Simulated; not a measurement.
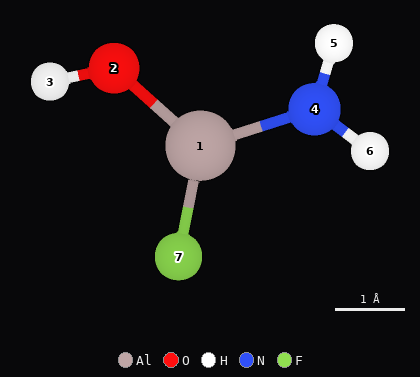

Fig. 1: The starting structure (ball-and-stick view, seen on its broad side; atoms are numbered from 1 in the order of the input). Sticks mark near contacts. Bond lengths as drawn: Al–F 1.67 Å, Al–N 1.76 Å, Al–O 1.70 Å, H–N 1.01 Å and H–O 0.96 Å.

AlNH3OF: molecular dynamics (part 1 of 5)

AlNH3OF, computed with RKS B3LYP-D4/def2-SVP.

It belongs to a series of runs on one base structure; here: dynamics from the start. Figures and captions count atoms from 1; the log counts them from 0 in places.

**Input file**
```yaml
crystal:
  periodic: [false, false, false]
  atoms:
    - { symbol: Al, position_ang: [0.034512, 0.052639, -0.02831] }
    - { symbol: O, position_ang: [-0.034774, -0.425315, 1.596498] }
    - { symbol: H, position_ang: [-0.819618, -0.42563, 2.149959] }
    - { symbol: "N", position_ang: [1.560352, -0.007862, -0.897064] }
    - { symbol: H, position_ang: [2.43862, -0.316321, -0.493826] }
    - { symbol: H, position_ang: [1.687471, 0.258358, -1.86738] }
    - { symbol: F, position_ang: [-1.333463, 0.582731, -0.817777] }
basis:
  gaussian: { orbitals: def2-SVP }
hamiltonian:
  xc: b3lyp
  dispersion: d4
md:
  timestep: 0.5
  n_steps: 150
  ensemble: nve
  temperature: 700.0
  initial_velocities: maxwell_boltzmann
  seed: 192247
```

Launched with:
```bash
dft run input.yaml --threads 1 --pin off --max-ram 2048MiB --backend cpu --events-out ev --progress --plain --runs-dir out
```

**Output**
```
Engine: dft, aarch64-unknown-linux-gnu
Functional definition: B3LYP
  parameter a0 = 0.2
  parameter ax = 0.72
  parameter ac = 0.81
  exchange = (1 - a0 - ax)*slater_x + ax*b88_x + a0*exact_x
  correlation = (1 - ac)*vwn_rpa_c + ac*lyp_c
761 factors; integrals over basis functions are off by at most 4.6e-4 eV
mean field evaluation 1: about -12884.9121 eV, gradient 8.4e1 eV
mean field evaluation 2: about -12862.8717 eV, gradient 1.3e2 eV
mean field evaluation 4: about -12897.6623 eV, gradient 7.9e0 eV
mean field evaluation 8: about -12897.7693 eV, gradient 1.1e-1 eV
mean field -12897.76936139 eV, -473.9842816090 hartree, gradient 3.0e-5 eV, S^2 0.000000; 0 other end points of the search recorded, 0 dependent functions left out
the calculation of the forces begins
reference -12897.76959017 eV, -473.9842900164 hartree; 20, 20 occupied and 55, 55 virtual orbitals, 761 factors
md step     0: t =     0.00 fs  T =   700.0 K  F+E_penalty+E_count = -12897.93448082 eV  E_kin = 0.452410 eV  conserved = -12897.48207082 eV  (23 SCF iters)
these checks for a lower state are left out or cut short: starts, cluster_reference, orbital_swaps, neighbouring_geometries, increment
761 factors; integrals over basis functions are off by at most 4.6e-4 eV
mean field evaluation 16: about -12897.7473 eV, gradient 4.9e-3 eV
mean field -12897.75895109 eV, -473.9838990376 hartree, gradient 5.8e-6 eV, S^2 0.000000; 0 other end points of the search recorded, 0 dependent functions left out
the calculation of the forces begins
reference -12897.75917939 eV, -473.9839074274 hartree; 20, 20 occupied and 55, 55 virtual orbitals, 761 factors
md step     1: t =     0.50 fs  T =   684.2 K  F+E_penalty+E_count = -12897.92406252 eV  E_kin = 0.442214 eV  conserved = -12897.48184834 eV  (27 SCF iters, 3 dispersion substeps)
[... from here on the SCF iterations and repeated set-up lines of each step are left out, up to the last step ...]
md step     2: t =     1.00 fs  T =   643.1 K  F+E_penalty+E_count = -12897.89676210 eV  E_kin = 0.415638 eV  conserved = -12897.48112392 eV  (27 SCF iters, 3 dispersion substeps)
md step     3: t =     1.50 fs  T =   593.5 K  F+E_penalty+E_count = -12897.86383021 eV  E_kin = 0.383571 eV  conserved = -12897.48025933 eV  (28 SCF iters, 3 dispersion substeps)
md step     4: t =     2.00 fs  T =   554.9 K  F+E_penalty+E_count = -12897.83842055 eV  E_kin = 0.358625 eV  conserved = -12897.47979529 eV  (27 SCF iters, 3 dispersion substeps)
md step     5: t =     2.50 fs  T =   537.7 K  F+E_penalty+E_count = -12897.82756883 eV  E_kin = 0.347540 eV  conserved = -12897.48002911 eV  (28 SCF iters, 3 dispersion substeps)
md step     6: t =     3.00 fs  T =   537.0 K  F+E_penalty+E_count = -12897.82784095 eV  E_kin = 0.347093 eV  conserved = -12897.48074799 eV  (27 SCF iters, 3 dispersion substeps)
md step     7: t =     3.50 fs  T =   536.8 K  F+E_penalty+E_count = -12897.82839641 eV  E_kin = 0.346963 eV  conserved = -12897.48143292 eV  (28 SCF iters, 3 dispersion substeps)
md step     8: t =     4.00 fs  T =   521.3 K  F+E_penalty+E_count = -12897.81862633 eV  E_kin = 0.336938 eV  conserved = -12897.48168845 eV  (27 SCF iters, 3 dispersion substeps)
md step     9: t =     4.50 fs  T =   483.9 K  F+E_penalty+E_count = -12897.79422748 eV  E_kin = 0.312773 eV  conserved = -12897.48145484 eV  (28 SCF iters, 3 dispersion substeps)
md step    10: t =     5.00 fs  T =   429.3 K  F+E_penalty+E_count = -12897.75840327 eV  E_kin = 0.277483 eV  conserved = -12897.48092042 eV  (28 SCF iters, 3 dispersion substeps)
md step    11: t =     5.50 fs  T =   369.6 K  F+E_penalty+E_count = -12897.71919963 eV  E_kin = 0.238862 eV  conserved = -12897.48033770 eV  (28 SCF iters, 3 dispersion substeps)
md step    12: t =     6.00 fs  T =   318.3 K  F+E_penalty+E_count = -12897.68563060 eV  E_kin = 0.205725 eV  conserved = -12897.47990548 eV  (27 SCF iters, 3 dispersion substeps)
md step    13: t =     6.50 fs  T =   285.9 K  F+E_penalty+E_count = -12897.66448113 eV  E_kin = 0.184746 eV  conserved = -12897.47973479 eV  (27 SCF iters, 3 dispersion substeps)
md step    14: t =     7.00 fs  T =   276.3 K  F+E_penalty+E_count = -12897.65844625 eV  E_kin = 0.178589 eV  conserved = -12897.47985679 eV  (28 SCF iters, 3 dispersion substeps)
md step    15: t =     7.50 fs  T =   286.8 K  F+E_penalty+E_count = -12897.66558942 eV  E_kin = 0.185356 eV  conserved = -12897.48023328 eV  (29 SCF iters, 3 dispersion substeps)
md step    16: t =     8.00 fs  T =   308.3 K  F+E_penalty+E_count = -12897.67998345 eV  E_kin = 0.199224 eV  conserved = -12897.48075910 eV  (24 SCF iters, 3 dispersion substeps)
md step    17: t =     8.50 fs  T =   328.3 K  F+E_penalty+E_count = -12897.69346700 eV  E_kin = 0.212202 eV  conserved = -12897.48126503 eV  (29 SCF iters, 3 dispersion substeps)
md step    18: t =     9.00 fs  T =   335.5 K  F+E_penalty+E_count = -12897.69839370 eV  E_kin = 0.216849 eV  conserved = -12897.48154457 eV  (27 SCF iters, 3 dispersion substeps)
md step    19: t =     9.50 fs  T =   324.1 K  F+E_penalty+E_count = -12897.69086379 eV  E_kin = 0.209437 eV  conserved = -12897.48142670 eV  (27 SCF iters, 3 dispersion substeps)
md step    20: t =    10.00 fs  T =   297.6 K  F+E_penalty+E_count = -12897.67323008 eV  E_kin = 0.192334 eV  conserved = -12897.48089619 eV  (27 SCF iters, 3 dispersion substeps)
md step    21: t =    10.50 fs  T =   269.0 K  F+E_penalty+E_count = -12897.65406976 eV  E_kin = 0.173877 eV  conserved = -12897.48019247 eV  (28 SCF iters, 3 dispersion substeps)
md step    22: t =    11.00 fs  T =   254.6 K  F+E_penalty+E_count = -12897.64431676 eV  E_kin = 0.164570 eV  conserved = -12897.47974675 eV  (28 SCF iters, 3 dispersion substeps)
md step    23: t =    11.50 fs  T =   264.4 K  F+E_penalty+E_count = -12897.65073888 eV  E_kin = 0.170850 eV  conserved = -12897.47988895 eV  (27 SCF iters, 3 dispersion substeps)
md step    24: t =    12.00 fs  T =   294.9 K  F+E_penalty+E_count = -12897.67112364 eV  E_kin = 0.190579 eV  conserved = -12897.48054473 eV  (27 SCF iters, 3 dispersion substeps)
md step    25: t =    12.50 fs  T =   331.3 K  F+E_penalty+E_count = -12897.69542561 eV  E_kin = 0.214148 eV  conserved = -12897.48127801 eV  (29 SCF iters, 3 dispersion substeps)
md step    26: t =    13.00 fs  T =   356.7 K  F+E_penalty+E_count = -12897.71221776 eV  E_kin = 0.230561 eV  conserved = -12897.48165710 eV  (29 SCF iters, 3 dispersion substeps)
md step    27: t =    13.50 fs  T =   361.6 K  F+E_penalty+E_count = -12897.71523347 eV  E_kin = 0.233689 eV  conserved = -12897.48154494 eV  (29 SCF iters, 3 dispersion substeps)
md step    28: t =    14.00 fs  T =   347.5 K  F+E_penalty+E_count = -12897.70568859 eV  E_kin = 0.224600 eV  conserved = -12897.48108871 eV  (29 SCF iters, 3 dispersion substeps)
md step    29: t =    14.50 fs  T =   324.5 K  F+E_penalty+E_count = -12897.69027334 eV  E_kin = 0.209729 eV  conserved = -12897.48054424 eV  (29 SCF iters, 3 dispersion substeps)
md step    30: t =    15.00 fs  T =   305.0 K  F+E_penalty+E_count = -12897.67728354 eV  E_kin = 0.197154 eV  conserved = -12897.48012978 eV  (29 SCF iters, 3 dispersion substeps)
md step    31: t =    15.50 fs  T =   298.9 K  F+E_penalty+E_count = -12897.67315533 eV  E_kin = 0.193187 eV  conserved = -12897.47996881 eV  (29 SCF iters, 3 dispersion substeps)
md step    32: t =    16.00 fs  T =   310.0 K  F+E_penalty+E_count = -12897.68041870 eV  E_kin = 0.200330 eV  conserved = -12897.48008911 eV  (29 SCF iters, 3 dispersion substeps)
md step    33: t =    16.50 fs  T =   335.4 K  F+E_penalty+E_count = -12897.69719126 eV  E_kin = 0.216753 eV  conserved = -12897.48043864 eV  (25 SCF iters, 3 dispersion substeps)
md step    34: t =    17.00 fs  T =   366.8 K  F+E_penalty+E_count = -12897.71799660 eV  E_kin = 0.237092 eV  conserved = -12897.48090439 eV  (29 SCF iters, 3 dispersion substeps)
md step    35: t =    17.50 fs  T =   393.4 K  F+E_penalty+E_count = -12897.73559883 eV  E_kin = 0.254264 eV  conserved = -12897.48133473 eV  (29 SCF iters, 3 dispersion substeps)
md step    36: t =    18.00 fs  T =   405.2 K  F+E_penalty+E_count = -12897.74345187 eV  E_kin = 0.261880 eV  conserved = -12897.48157163 eV  (29 SCF iters, 3 dispersion substeps)
md step    37: t =    18.50 fs  T =   397.2 K  F+E_penalty+E_count = -12897.73820382 eV  E_kin = 0.256709 eV  conserved = -12897.48149525 eV  (28 SCF iters, 3 dispersion substeps)
md step    38: t =    19.00 fs  T =   372.0 K  F+E_penalty+E_count = -12897.72149676 eV  E_kin = 0.240409 eV  conserved = -12897.48108824 eV  (29 SCF iters, 3 dispersion substeps)
md step    39: t =    19.50 fs  T =   339.7 K  F+E_penalty+E_count = -12897.70004163 eV  E_kin = 0.219532 eV  conserved = -12897.48050939 eV  (28 SCF iters, 3 dispersion substeps)
md step    40: t =    20.00 fs  T =   313.9 K  F+E_penalty+E_count = -12897.68295798 eV  E_kin = 0.202868 eV  conserved = -12897.48009030 eV  (29 SCF iters, 3 dispersion substeps)
md step    41: t =    20.50 fs  T =   304.1 K  F+E_penalty+E_count = -12897.67668216 eV  E_kin = 0.196545 eV  conserved = -12897.48013745 eV  (29 SCF iters, 3 dispersion substeps)
md step    42: t =    21.00 fs  T =   309.2 K  F+E_penalty+E_count = -12897.68048264 eV  E_kin = 0.199838 eV  conserved = -12897.48064473 eV  (28 SCF iters, 3 dispersion substeps)
md step    43: t =    21.50 fs  T =   317.8 K  F+E_penalty+E_count = -12897.68662182 eV  E_kin = 0.205363 eV  conserved = -12897.48125855 eV  (29 SCF iters, 3 dispersion substeps)
md step    44: t =    22.00 fs  T =   315.6 K  F+E_penalty+E_count = -12897.68556818 eV  E_kin = 0.203987 eV  conserved = -12897.48158152 eV  (28 SCF iters, 3 dispersion substeps)
md step    45: t =    22.50 fs  T =   294.8 K  F+E_penalty+E_count = -12897.67196534 eV  E_kin = 0.190497 eV  conserved = -12897.48146809 eV  (28 SCF iters, 3 dispersion substeps)
md step    46: t =    23.00 fs  T =   256.8 K  F+E_penalty+E_count = -12897.64703572 eV  E_kin = 0.165991 eV  conserved = -12897.48104491 eV  (28 SCF iters, 3 dispersion substeps)
md step    47: t =    23.50 fs  T =   211.0 K  F+E_penalty+E_count = -12897.61689260 eV  E_kin = 0.136345 eV  conserved = -12897.48054793 eV  (29 SCF iters, 3 dispersion substeps)
md step    48: t =    24.00 fs  T =   168.4 K  F+E_penalty+E_count = -12897.58901757 eV  E_kin = 0.108845 eV  conserved = -12897.48017300 eV  (28 SCF iters, 3 dispersion substeps)
md step    49: t =    24.50 fs  T =   138.0 K  F+E_penalty+E_count = -12897.56918753 eV  E_kin = 0.089173 eV  conserved = -12897.48001451 eV  (28 SCF iters, 3 dispersion substeps)
md step    50: t =    25.00 fs  T =   123.5 K  F+E_penalty+E_count = -12897.55990399 eV  E_kin = 0.079834 eV  conserved = -12897.48006966 eV  (29 SCF iters, 3 dispersion substeps)
md step    51: t =    25.50 fs  T =   123.9 K  F+E_penalty+E_count = -12897.56035262 eV  E_kin = 0.080082 eV  conserved = -12897.48027109 eV  (24 SCF iters, 3 dispersion substeps)
md step    52: t =    26.00 fs  T =   134.4 K  F+E_penalty+E_count = -12897.56741582 eV  E_kin = 0.086886 eV  conserved = -12897.48052933 eV  (29 SCF iters, 3 dispersion substeps)
md step    53: t =    26.50 fs  T =   149.0 K  F+E_penalty+E_count = -12897.57707608 eV  E_kin = 0.096305 eV  conserved = -12897.48077094 eV  (28 SCF iters, 3 dispersion substeps)
md step    54: t =    27.00 fs  T =   162.0 K  F+E_penalty+E_count = -12897.58562017 eV  E_kin = 0.104672 eV  conserved = -12897.48094842 eV  (29 SCF iters, 3 dispersion substeps)
md step    55: t =    27.50 fs  T =   169.4 K  F+E_penalty+E_count = -12897.59047707 eV  E_kin = 0.109466 eV  conserved = -12897.48101140 eV  (29 SCF iters, 3 dispersion substeps)
md step    56: t =    28.00 fs  T =   170.4 K  F+E_penalty+E_count = -12897.59104651 eV  E_kin = 0.110158 eV  conserved = -12897.48088844 eV  (28 SCF iters, 3 dispersion substeps)
md step    57: t =    28.50 fs  T =   168.8 K  F+E_penalty+E_count = -12897.58966410 eV  E_kin = 0.109104 eV  conserved = -12897.48056056 eV  (27 SCF iters, 3 dispersion substeps)
md step    58: t =    29.00 fs  T =   172.4 K  F+E_penalty+E_count = -12897.59161566 eV  E_kin = 0.111432 eV  conserved = -12897.48018347 eV  (28 SCF iters, 3 dispersion substeps)
md step    59: t =    29.50 fs  T =   189.7 K  F+E_penalty+E_count = -12897.60263435 eV  E_kin = 0.122584 eV  conserved = -12897.48005027 eV  (28 SCF iters, 3 dispersion substeps)
md step    60: t =    30.00 fs  T =   223.3 K  F+E_penalty+E_count = -12897.62462629 eV  E_kin = 0.144301 eV  conserved = -12897.48032545 eV  (29 SCF iters, 3 dispersion substeps)
md step    61: t =    30.50 fs  T =   266.9 K  F+E_penalty+E_count = -12897.65337589 eV  E_kin = 0.172527 eV  conserved = -12897.48084891 eV  (29 SCF iters, 3 dispersion substeps)
md step    62: t =    31.00 fs  T =   308.9 K  F+E_penalty+E_count = -12897.68089277 eV  E_kin = 0.199613 eV  conserved = -12897.48128023 eV  (29 SCF iters, 3 dispersion substeps)
md step    63: t =    31.50 fs  T =   338.9 K  F+E_penalty+E_count = -12897.70039797 eV  E_kin = 0.218999 eV  conserved = -12897.48139910 eV  (29 SCF iters, 3 dispersion substeps)
md step    64: t =    32.00 fs  T =   353.5 K  F+E_penalty+E_count = -12897.70970460 eV  E_kin = 0.228477 eV  conserved = -12897.48122727 eV  (28 SCF iters, 3 dispersion substeps)
md step    65: t =    32.50 fs  T =   356.1 K  F+E_penalty+E_count = -12897.71109126 eV  E_kin = 0.230161 eV  conserved = -12897.48093060 eV  (28 SCF iters, 3 dispersion substeps)
md step    66: t =    33.00 fs  T =   353.2 K  F+E_penalty+E_count = -12897.70893044 eV  E_kin = 0.228261 eV  conserved = -12897.48066941 eV  (28 SCF iters, 3 dispersion substeps)
md step    67: t =    33.50 fs  T =   350.8 K  F+E_penalty+E_count = -12897.70725757 eV  E_kin = 0.226740 eV  conserved = -12897.48051751 eV  (28 SCF iters, 3 dispersion substeps)
md step    68: t =    34.00 fs  T =   352.9 K  F+E_penalty+E_count = -12897.70856131 eV  E_kin = 0.228096 eV  conserved = -12897.48046490 eV  (24 SCF iters, 3 dispersion substeps)
md step    69: t =    34.50 fs  T =   361.1 K  F+E_penalty+E_count = -12897.71382118 eV  E_kin = 0.233348 eV  conserved = -12897.48047355 eV  (27 SCF iters, 3 dispersion substeps)
md step    70: t =    35.00 fs  T =   375.1 K  F+E_penalty+E_count = -12897.72298562 eV  E_kin = 0.242443 eV  conserved = -12897.48054246 eV  (28 SCF iters, 3 dispersion substeps)
md step    71: t =    35.50 fs  T =   393.4 K  F+E_penalty+E_count = -12897.73495638 eV  E_kin = 0.254233 eV  conserved = -12897.48072325 eV  (28 SCF iters, 3 dispersion substeps)
md step    72: t =    36.00 fs  T =   411.4 K  F+E_penalty+E_count = -12897.74690214 eV  E_kin = 0.265856 eV  conserved = -12897.48104582 eV  (28 SCF iters, 3 dispersion substeps)
md step    73: t =    36.50 fs  T =   421.8 K  F+E_penalty+E_count = -12897.75399991 eV  E_kin = 0.272595 eV  conserved = -12897.48140537 eV  (27 SCF iters, 3 dispersion substeps)
md step    74: t =    37.00 fs  T =   417.1 K  F+E_penalty+E_count = -12897.75115500 eV  E_kin = 0.269601 eV  conserved = -12897.48155373 eV  (27 SCF iters, 3 dispersion substeps)
md step    75: t =    37.50 fs  T =   395.1 K  F+E_penalty+E_count = -12897.73666622 eV  E_kin = 0.255384 eV  conserved = -12897.48128209 eV  (28 SCF iters, 3 dispersion substeps)
md step    76: t =    38.00 fs  T =   362.7 K  F+E_penalty+E_count = -12897.71510744 eV  E_kin = 0.234439 eV  conserved = -12897.48066843 eV  (27 SCF iters, 3 dispersion substeps)
md step    77: t =    38.50 fs  T =   334.0 K  F+E_penalty+E_count = -12897.69594585 eV  E_kin = 0.215837 eV  conserved = -12897.48010843 eV  (29 SCF iters, 3 dispersion substeps)
md step    78: t =    39.00 fs  T =   321.3 K  F+E_penalty+E_count = -12897.68765661 eV  E_kin = 0.207655 eV  conserved = -12897.48000152 eV  (28 SCF iters, 3 dispersion substeps)
md step    79: t =    39.50 fs  T =   327.3 K  F+E_penalty+E_count = -12897.69189683 eV  E_kin = 0.211512 eV  conserved = -12897.48038521 eV  (28 SCF iters, 3 dispersion substeps)
md step    80: t =    40.00 fs  T =   343.4 K  F+E_penalty+E_count = -12897.70289431 eV  E_kin = 0.221957 eV  conserved = -12897.48093774 eV  (27 SCF iters, 3 dispersion substeps)
md step    81: t =    40.50 fs  T =   357.1 K  F+E_penalty+E_count = -12897.71207780 eV  E_kin = 0.230767 eV  conserved = -12897.48131052 eV  (28 SCF iters, 3 dispersion substeps)
md step    82: t =    41.00 fs  T =   358.9 K  F+E_penalty+E_count = -12897.71332282 eV  E_kin = 0.231945 eV  conserved = -12897.48137759 eV  (27 SCF iters, 3 dispersion substeps)
md step    83: t =    41.50 fs  T =   346.4 K  F+E_penalty+E_count = -12897.70511867 eV  E_kin = 0.223910 eV  conserved = -12897.48120852 eV  (28 SCF iters, 3 dispersion substeps)
md step    84: t =    42.00 fs  T =   323.2 K  F+E_penalty+E_count = -12897.68979317 eV  E_kin = 0.208877 eV  conserved = -12897.48091615 eV  (27 SCF iters, 3 dispersion substeps)
md step    85: t =    42.50 fs  T =   296.0 K  F+E_penalty+E_count = -12897.67188269 eV  E_kin = 0.191314 eV  conserved = -12897.48056913 eV  (28 SCF iters, 3 dispersion substeps)
md step    86: t =    43.00 fs  T =   273.5 K  F+E_penalty+E_count = -12897.65696019 eV  E_kin = 0.176743 eV  conserved = -12897.48021692 eV  (25 SCF iters, 3 dispersion substeps)
md step    87: t =    43.50 fs  T =   264.1 K  F+E_penalty+E_count = -12897.65065912 eV  E_kin = 0.170704 eV  conserved = -12897.47995540 eV  (28 SCF iters, 3 dispersion substeps)
md step    88: t =    44.00 fs  T =   274.1 K  F+E_penalty+E_count = -12897.65705042 eV  E_kin = 0.177122 eV  conserved = -12897.47992847 eV  (28 SCF iters, 3 dispersion substeps)
md step    89: t =    44.50 fs  T =   303.6 K  F+E_penalty+E_count = -12897.67644615 eV  E_kin = 0.196218 eV  conserved = -12897.48022864 eV  (28 SCF iters, 3 dispersion substeps)
md step    90: t =    45.00 fs  T =   345.5 K  F+E_penalty+E_count = -12897.70410291 eV  E_kin = 0.223319 eV  conserved = -12897.48078356 eV  (28 SCF iters, 3 dispersion substeps)
md step    91: t =    45.50 fs  T =   387.0 K  F+E_penalty+E_count = -12897.73143808 eV  E_kin = 0.250087 eV  conserved = -12897.48135103 eV  (28 SCF iters, 3 dispersion substeps)
md step    92: t =    46.00 fs  T =   414.9 K  F+E_penalty+E_count = -12897.74978889 eV  E_kin = 0.268153 eV  conserved = -12897.48163614 eV  (28 SCF iters, 3 dispersion substeps)
md step    93: t =    46.50 fs  T =   423.1 K  F+E_penalty+E_count = -12897.75493052 eV  E_kin = 0.273481 eV  conserved = -12897.48144922 eV  (28 SCF iters, 3 dispersion substeps)
md step    94: t =    47.00 fs  T =   416.3 K  F+E_penalty+E_count = -12897.74989909 eV  E_kin = 0.269062 eV  conserved = -12897.48083693 eV  (27 SCF iters, 3 dispersion substeps)
```

Timing: the B3LYP-D4/def2-SVP dynamics run behind this (7 atoms in its input) took 5.7 min (wall time) on one thread of Arm Neoverse V1, with a peak memory of 0.13 GiB. The host was shared, so the time is rough. The program was a development build.
